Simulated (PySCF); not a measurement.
## Electronic structure of C5H13FOSi2 in real space

Input

```
{"job": {"kind": "nmr", "xc": "PBE0", "basis": "pcSseg-1"}, "charge": 0, "multiplicity": 1}
C     -2.320465     1.270669     0.795566
Si    -1.284306     0.127907    -0.321529
C     -2.223933    -1.514162    -0.551342
Si     0.788218    -0.295028     0.670959
C      1.762543    -1.797235     0.034966
C      1.937621     1.264386     0.314257
F      1.303405     2.374775     0.848333
C      2.126038     1.420203    -1.132063
O      2.798745     0.697139    -1.824549
H     -3.287096     1.496578     0.354214
H     -1.809150     2.212528     0.970042
H     -2.502086     0.813047     1.764393
H     -1.157812     0.766608    -1.649388
H     -3.214669    -1.347526    -0.963483
H     -1.698260    -2.182347    -1.226695
H     -2.348580    -2.034797     0.394236
H      0.818325    -0.317889     2.149221
H      1.167933    -2.703156     0.101491
H      2.676278    -1.961869     0.600976
H      2.046365    -1.660371    -1.005331
H      2.885142     1.147394     0.841521
H      1.525335     2.242533    -1.567429
```

Command:

```sh
OMP_NUM_THREADS=1 python probes_run.py task.json out
```

Geometry: GFN2-xTB.

These are results of PBE0/pcSseg-1, SCF density, gas phase, non-relativistic in PySCF 2.14.0, not measurements.

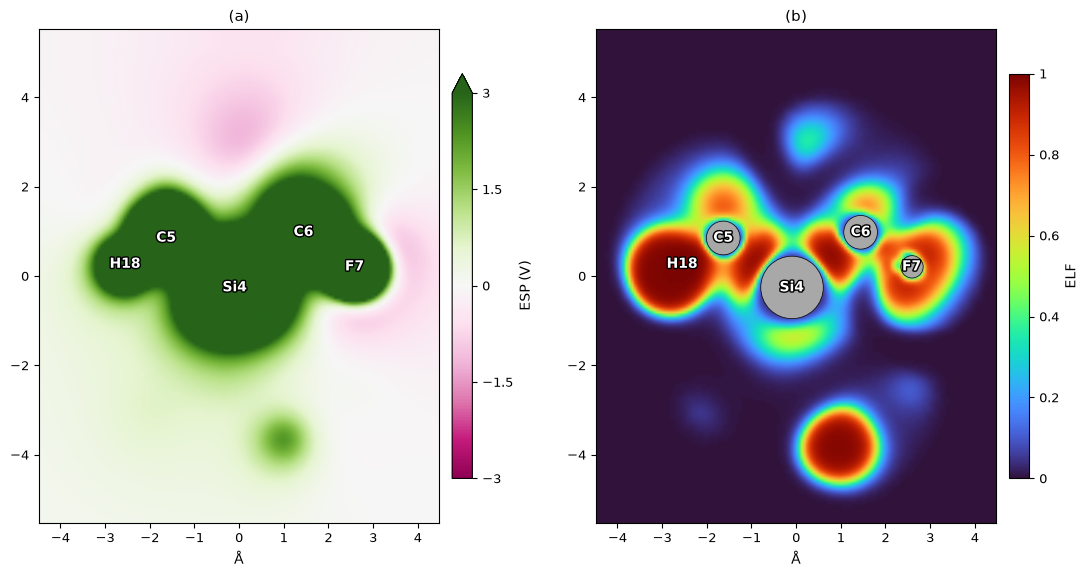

Figure 1. (a) molecular electrostatic potential; (b) electron localisation function on the plane of atoms Si4, C6 and F7. Grey discs cover the atomic cores in the ELF map.

Q: What does the map show?

A: The section cuts through Si, C, F and H sites.
C–F (1.39 Å): the ELF peaks at about 0.85 between the atoms; a shared but strongly polarised pair.
C–Si (1.90 Å): the ELF peaks at about 0.95 between the atoms (a covalent bond).
C–H (1.09 Å): the ELF climbs to about 1 towards the hydrogen, as it does in any bond to H (an ordinary covalent bond to hydrogen).
C–Si (1.97 Å): the ELF peaks at about 0.95 between the atoms, as expected for a shared electron pair.
The ELF also peaks beside F7, away from the bonds: lone-pair regions.
In this plane, outside the dense part of the molecule, the potential is most negative (−1.2 V) near O9, which lies off the plane.

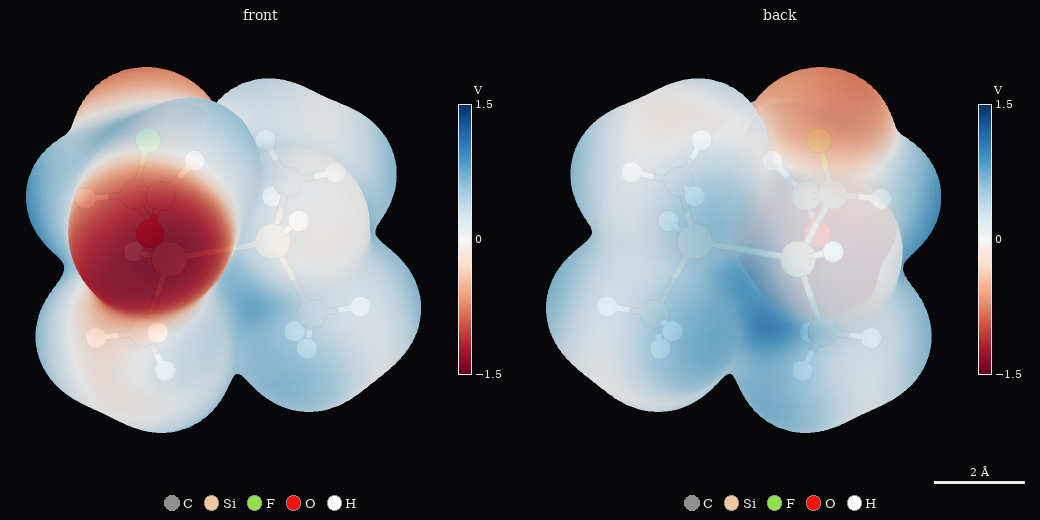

Figure 2. The molecular electrostatic potential painted on the density surface at 0.001 e/bohr³, seen from the front and from behind; the colour scale runs from red (negative) to blue (positive).

Q: Describe the electrostatic potential map.

A: The most negative region (about −1.4 V) lies over O9, the most positive (about +0.9 V) over Si4. O9 is a likely acceptor of a hydrogen bond.

Cost: the PBE0/pcSseg-1 NMR shielding run behind this (22 atoms in its input) needed 1.9 min of wall time on one thread of Arm Neoverse N1, with a peak memory of 1 GiB. The host was shared with other jobs.
